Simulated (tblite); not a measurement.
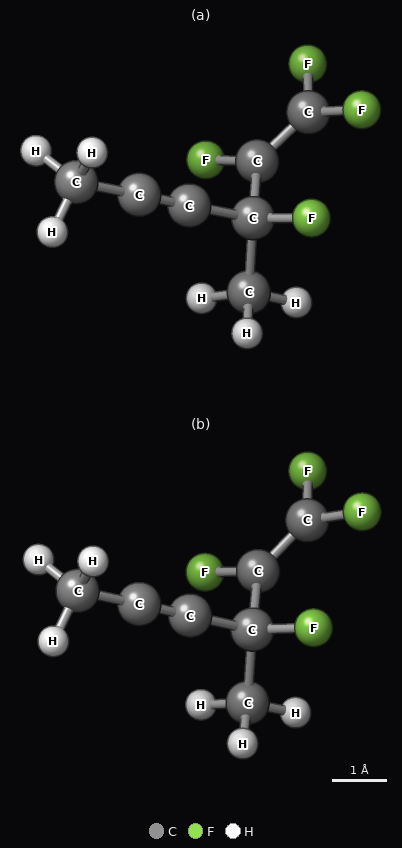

The structure of C7H6F4 before (top) and after (bottom) a relaxation, at one scale.

The picture is a ball-and-stick view, seen from a free direction.

Computed with GFN2-xTB geometry optimisation, gas phase in tblite. 

**What changed between the two?**

An F atom moves most after the best rigid fit: 0.16 Å. Largest moves by element: F 0.16 Å, H 0.09 Å, C 0.05 Å. Some distances before and after: C–C 1.473 → 1.441 Å, C–F 1.350 → 1.318 Å, C–F 1.360 → 1.387 Å, C–C 1.481 → 1.458 Å. Among the angles between lasting bonds that change: F–C–F 118.6° → 110.5°, C–C–F 118.4° → 113.7°, C–C–F 121.5° → 125.6°. After 43 geometry steps the energy has fallen by 5.13 kcal/mol.

Time and hardware: the GFN2-xTB geometry optimisation behind this (17 atoms in its input) needed 0.28 s of wall time on 2 threads of AMD EPYC 9R14, with a peak memory of 0.18 GiB. The host was shared with other jobs, which can slow a run.
